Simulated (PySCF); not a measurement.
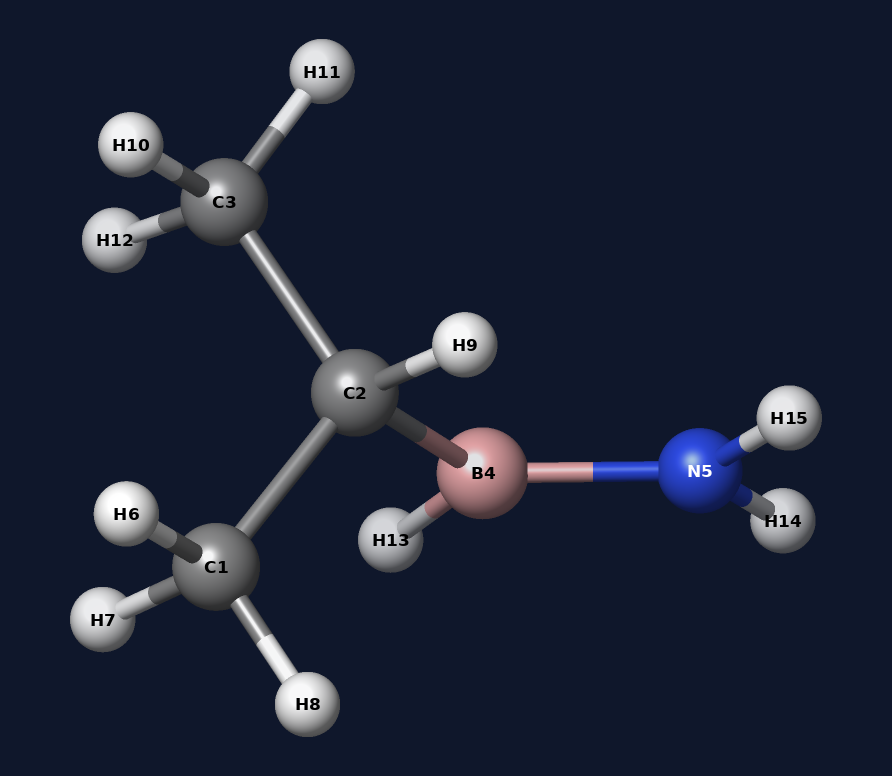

The geometry was computed by an optimisation with PBE0-D3(BJ)/def2-SVP. No frequency run is at hand to confirm it as a minimum. Electric field gradients from the ground-state density, B3LYP/pcJ-0 (PySCF 2.14.0), non-relativistic apart from any core potentials.

Give the largest field-gradient component, the quadrupole coupling constant and the asymmetry for 11B at B4 (Q = 40.59 mb), 14N at N5 (Q = 20.44 mb).

```csv
atom,V_zz (a.u.),e²qQ/h (MHz),η
B4,0.402,3.83,0.21
N5,−0.778,−3.74,0.58
```

Time and hardware: the B3LYP/pcJ-0 indirect spin-spin coupling run behind this (15 atoms in its input) needed 8.8 s of wall time on one thread of Arm Neoverse V2, with a peak memory of 0.5 GiB. The host was shared, so the time is rough.
